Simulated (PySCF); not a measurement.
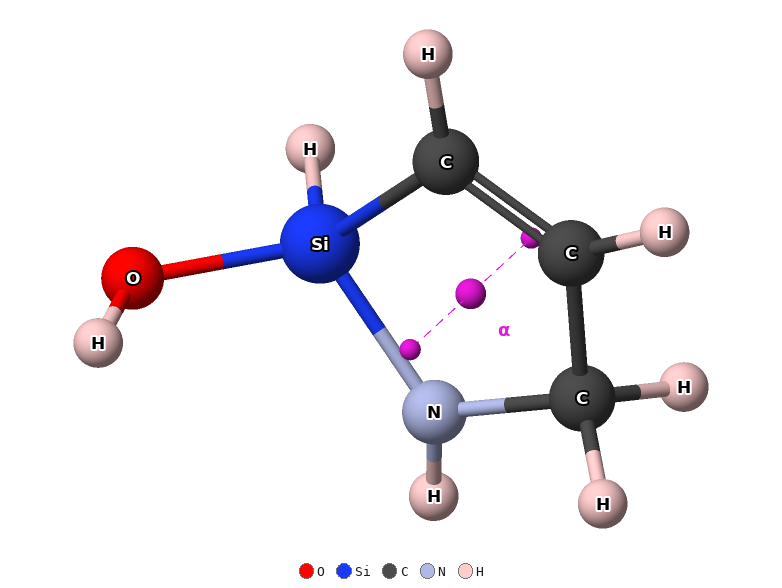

The small points mark where nucleus-independent chemical shifts (NICS) were computed: at the centre of each lettered ring and 1 Å above and below it. The geometry was computed by an optimisation with GFN2-xTB. No frequency run is at hand to confirm it as a minimum. Properties computed with GIAO PBE0/pcSseg-1 NMR shielding, non-relativistic, gas phase (PySCF 2.14.0).

Give NICS(0), NICS(1) and the out-of-plane component NICS(1)zz for each ring (means of the two sides).

| ring | members | NICS(0) | NICS(1) | NICS(1)zz |
| --- | --- | --- | --- | --- |
| α | C3NSi | −4.7 | −3.8 | −5.8 |

Values in ppm.

Question. What do the values say about the ring currents?

Answer. Ring α: weak, as in a non-aromatic ring. NICS is one index among several.

The geometry is semi-empirical. Around Si such bond lengths and angles can be off by a tenth of an ångström or more and by several degrees, and values that hang on the shape move with them.

The PBE0/pcSseg-1 NMR shielding run behind this (13 atoms in its input) needed 21 s (wall time) on one thread of Arm Neoverse V1, with a peak memory of 0.7 GiB. The host was shared with other jobs, which can slow a run.
